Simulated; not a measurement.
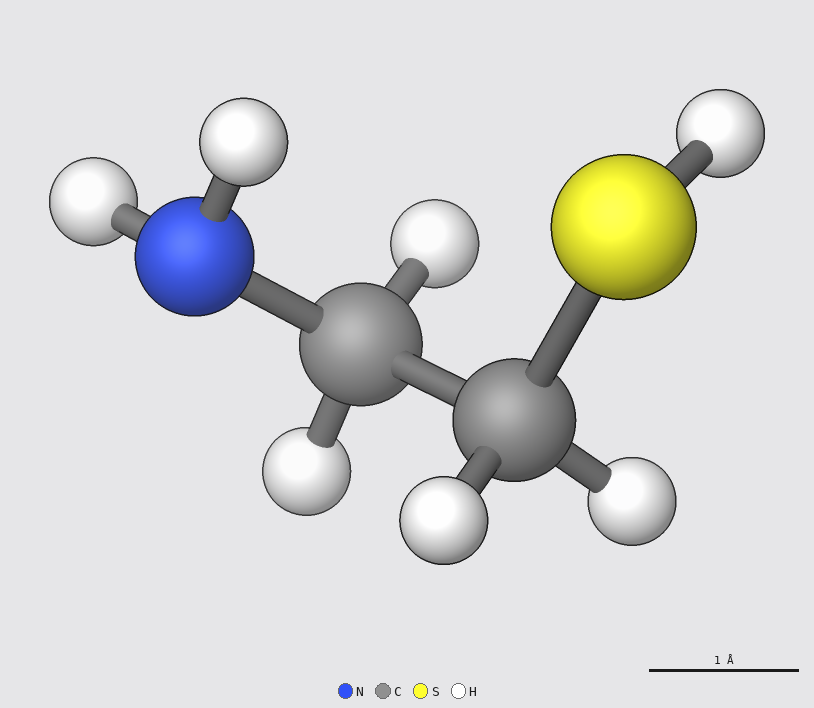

The picture shows the input geometry.

Input:

```yaml
crystal:
  periodic: [false, false, false]
  atoms:
    - {symbol: N, position_ang: [-0.363375, 1.375419, -0.570242]}
    - {symbol: C, position_ang: [-0.262350, 0.451221, 0.540419]}
    - {symbol: C, position_ang: [0.828187, -0.568834, 0.284420]}
    - {symbol: S, position_ang: [0.522346, -1.620735, -1.162266]}
    - {symbol: H, position_ang: [-0.576830, 0.860507, -1.417557]}
    - {symbol: H, position_ang: [-1.108866, 2.042288, -0.420810]}
    - {symbol: H, position_ang: [0.008169, 1.015795, 1.439943]}
    - {symbol: H, position_ang: [-1.198097, -0.085125, 0.771136]}
    - {symbol: H, position_ang: [1.765118, -0.055630, 0.056000]}
    - {symbol: H, position_ang: [0.990890, -1.199778, 1.159221]}
    - {symbol: H, position_ang: [-0.539892, -2.271929, -0.659664]}
basis:
  gaussian: {orbitals: def2-SVP}
magnetization: {spin_polarized: true, initial_magnetization: 0}
hamiltonian: {xc: {name: BLYP}, dispersion: d3bj}
md: {timestep: 0.5 fs, n_steps: 30, ensemble: nvt_nose_hoover, temperature: 300, initial_velocities: maxwell_boltzmann, seed: 958}
```

Command:

```sh
dft run in.yaml --threads 2 --pin off --events-out ev --progress --plain --max-ram 4352MiB
```

What the program printed (its end):

```
mean field -14504.89301279 eV, -533.0449864506 hartree, gradient 2.6e-5 eV, S^2 0.000000; 1 other end points of the search recorded, 0 dependent functions left out
the calculation of the forces begins
reference -14504.89330434 eV, -533.0449971646 hartree; 21, 21 occupied and 74, 74 virtual orbitals, 1099 factors
md step    30: t =    15.00 fs  T =   225.9 K  F+E_penalty+E_count = -14505.36760030 eV  E_kin = 0.262788 eV  conserved = -14505.10644346 eV  (32 SCF iters)
Total energy: -14505.36789184 eV, -533.0624379336 hartree
Atom 0 at    -0.334395     1.386740    -0.580585 Å, force    -1.279051    -0.444253    -0.391338 eV/Å
Atom 1 at    -0.312602     0.433571     0.575504 Å, force     1.420823     1.346180     0.042909 eV/Å
Atom 2 at     0.859696    -0.537846     0.313884 Å, force    -0.517564     0.393837    -1.197354 eV/Å
Atom 3 at     0.521860    -1.641567    -1.177701 Å, force     0.030707     0.059513     0.221879 eV/Å
Atom 4 at    -0.660043     0.821668    -1.423044 Å, force     0.414032     0.690967     0.843533 eV/Å
Atom 5 at    -1.074763     2.122075    -0.439306 Å, force     0.508248    -0.670042    -0.040519 eV/Å
Atom 6 at    -0.034834     1.063020     1.493350 Å, force    -0.396781    -0.665266    -0.616539 eV/Å
Atom 7 at    -1.238779    -0.128370     0.785871 Å, force    -0.382615    -0.116172     0.101732 eV/Å
Atom 8 at     1.705502     0.066941    -0.079027 Å, force     0.044821    -0.124355     0.434501 eV/Å
Atom 9 at     1.134679    -1.147980     1.167640 Å, force     0.209488    -0.354228     0.559192 eV/Å
Atom 10 at    -0.655176    -2.144901    -0.711738 Å, force    -0.052108    -0.116181     0.042003 eV/Å
Dipole moment:    -0.337698     0.030881     0.266506 e Å
```

The run converged.

The run behind this (11 atoms in its input) took 57 s on 2 threads of AMD EPYC 7B13. The host was shared with other jobs. The program was a development build.
